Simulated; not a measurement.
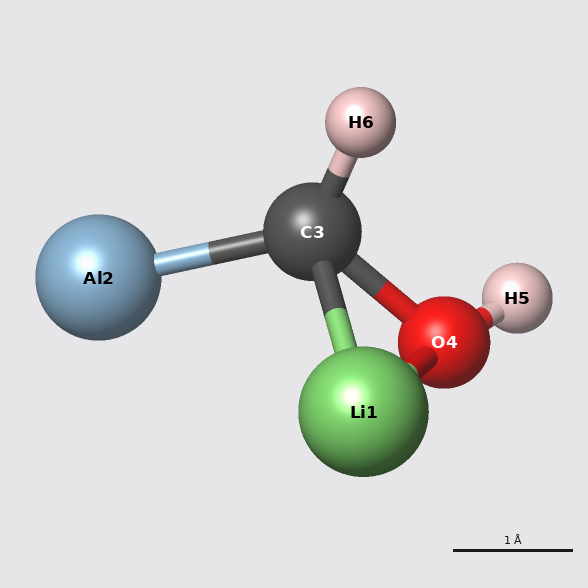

The atoms are numbered. The computed structure is the end point of a PBE0-D4/def2-TZVP optimisation. No frequency run is at hand to confirm it as a minimum.

What are the angles C3–Li1–O4, Li1–C3–Al2, Li1–C3–O4, Li1–C3–H6, Al2–C3–O4, Al2–C3–H6, O4–C3–H6, Li1–O4–C3, Li1–O4–H5, C3–O4–H5?

```csv
angle,degrees
C3–Li1–O4,45.7
Li1–C3–Al2,101.0
Li1–C3–O4,58.3
Li1–C3–H6,108.6
Al2–C3–O4,122.9
Al2–C3–H6,127.9
O4–C3–H6,109.1
Li1–O4–C3,76.0
Li1–O4–H5,160.6
C3–O4–H5,111.2
```

Run time: the PBE0-D4/def2-TZVP run behind this (6 atoms in its input) took 32 s of wall time on 2 threads of Arm Neoverse V1. The host was shared, and the program was a development build.
